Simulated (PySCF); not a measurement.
**Run report: C8H9BGeO2S, NMR shielding calculation**

C8H9BGeO2S, computed with GIAO mPW1PW91/6-31G* NMR shielding, non-relativistic, gas phase (PySCF 2.14.0).

The geometry comes from this level: GFN2-xTB. Figures and captions count atoms from 1; the log counts them from 0 in places.

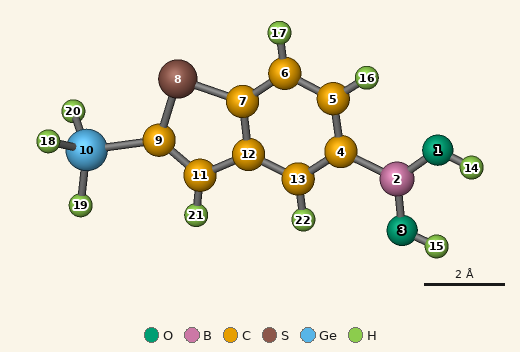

**Figure 1.** The structure (ball-and-stick view, seen at a tilt; atoms are numbered from 1 in the order of the input). Sticks mark near contacts.

## The input
```
{"job": {"xc": "mPW1PW91", "basis": "6-31G*", "scf": {"conv": 1e-06}, "kind": "nmr", "pop": false}, "charge": 0, "multiplicity": 1}
O      4.376679    -0.709701    -0.549781
B      3.138381    -1.249443    -0.682796
O      2.921855    -2.520936    -1.106882
C      1.889925    -0.356877    -0.328228
C      2.062327     0.958810     0.136849
C      0.994181     1.767639     0.455104
C     -0.286110     1.254103     0.306507
S     -1.790920     2.059560     0.633874
C     -2.698253     0.647705     0.154201
Ge    -4.627024     0.700853     0.221921
C     -1.889806    -0.369017    -0.229915
C     -0.500534    -0.058077    -0.156170
C      0.602274    -0.851600    -0.469275
H      5.123101    -1.267619    -0.771803
H      3.693783    -3.048109    -1.316650
H      3.068865     1.332774     0.242050
H      1.140013     2.776077     0.811451
H     -5.099449     0.990470     1.607728
H     -5.159393    -0.622439    -0.215173
H     -5.157823     1.767727    -0.676959
H     -2.267563    -1.322651    -0.560231
H      0.455080    -1.859864    -0.824956
```

The first line tells a small driver script what to run in PySCF; the rest is the geometry in Å.

Hardware: 1 CPU thread, shared host.

Launch command:
```bash
OMP_NUM_THREADS=1 python <driver script> task.json out
```

## Output
```
final grid: 196424 points
cycle   1  E = -2960.4445266504  dE =  1.977e+00  |g| = 9.655e-01  |ddm| = 5.189e+00
cycle   2  E = -2960.3360442091  dE =  1.085e-01  |g| = 1.228e+00  |ddm| = 1.815e+00
cycle   3  E = -2960.6200799619  dE = -2.840e-01  |g| = 1.072e-01  |ddm| = 1.108e+00
cycle   4  E = -2960.6221721817  dE = -2.092e-03  |g| = 6.634e-02  |ddm| = 2.037e-01
cycle   5  E = -2960.6233045483  dE = -1.132e-03  |g| = 1.892e-02  |ddm| = 8.779e-02
cycle   6  E = -2960.6233914073  dE = -8.686e-05  |g| = 4.512e-03  |ddm| = 2.311e-02
cycle   7  E = -2960.6233957492  dE = -4.342e-06  |g| = 1.250e-03  |ddm| = 5.907e-03
cycle   8  E = -2960.6233961057  dE = -3.566e-07  |g| = 4.512e-04  |ddm| = 1.642e-03
converged SCF energy = -2960.6233961057

GIAO shielding tensors (ppm)
atom      isotropic    diamagn.    paramagn.     s11        s22        s33       span
  0 O      235.394     380.287    -144.893    159.557    270.778    275.847    116.291
  1 B       89.062     203.871    -114.809     82.828     84.747     99.613     16.785
  2 O      236.574     384.143    -147.569    160.857    272.486    276.379    115.522
  3 C       74.385     250.406    -176.021     -7.562     31.861    198.855    206.417
  4 C       70.834     259.410    -188.577    -26.977     54.561    184.918    211.895
  5 C       80.292     261.555    -181.264     -7.448     67.376    180.947    188.395
  6 C       50.254     266.523    -216.268     -9.991     11.594    149.160    159.151
  7 S      362.521    1063.227    -700.706    224.813    383.066    479.684    254.871
  8 C       67.589     258.294    -190.705     -2.361     51.358    153.769    156.130
  9 Ge    1710.119    2758.684   -1048.565   1644.697   1683.539   1802.119    157.422
 10 C       67.424     262.235    -194.812    -11.902     72.702    141.470    153.372
 11 C       64.871     252.797    -187.926     -7.187     36.559    165.242    172.429
 12 C       69.780     266.044    -196.264    -22.992     51.597    180.735    203.727
 13 H       29.321      24.913       4.408     23.434     25.543     38.986     15.552
 14 H       29.345      26.050       3.295     23.386     25.605     39.046     15.660
 15 H       24.334      29.995      -5.661     18.656     24.359     29.987     11.331
 16 H       24.652      30.460      -5.808     18.818     25.344     29.795     10.978
 17 H       28.008      28.465      -0.457     20.747     23.344     39.934     19.188
 18 H       28.002      28.698      -0.695     20.292     23.886     39.828     19.536
 19 H       28.007      28.238      -0.231     20.789     23.295     39.939     19.150
 20 H       25.012      33.539      -8.528     19.348     25.211     30.476     11.127
 21 H       23.899      34.603     -10.704     17.450     23.452     30.795     13.344
```

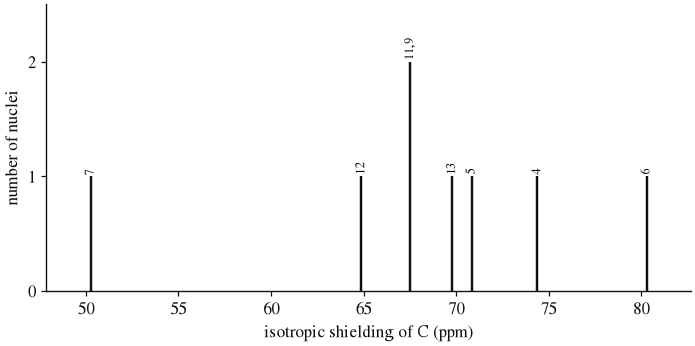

**Figure 2.** Isotropic shieldings of the carbon nuclei in this fixed geometry, labelled by atom number; shielding grows to the right, so chemical shift grows to the left. The least shielded is C7 (50.3 ppm), the most shielded C6 (80.3 ppm).

## Key numbers

- outcome: converged
- total energy: −2960.623396 hartree
- HOMO: −6.05 eV
- LUMO: −0.54 eV
- dipole moment: 3.66 D
- isotropic shielding, O: 235.4 to 236.6 ppm
- isotropic shielding, B: 89.1 ppm
- isotropic shielding, C: 50.3 to 80.3 ppm
- isotropic shielding, S: 362.5 ppm
- isotropic shielding, Ge: 1710.1 ppm
- wall time: 49 s
- peak memory: 1.3 GiB

Spin–orbit coupling is left out, which matters for the heavy atoms.

Hardware: one thread of AMD EPYC 7B13. The machine was shared with other jobs.
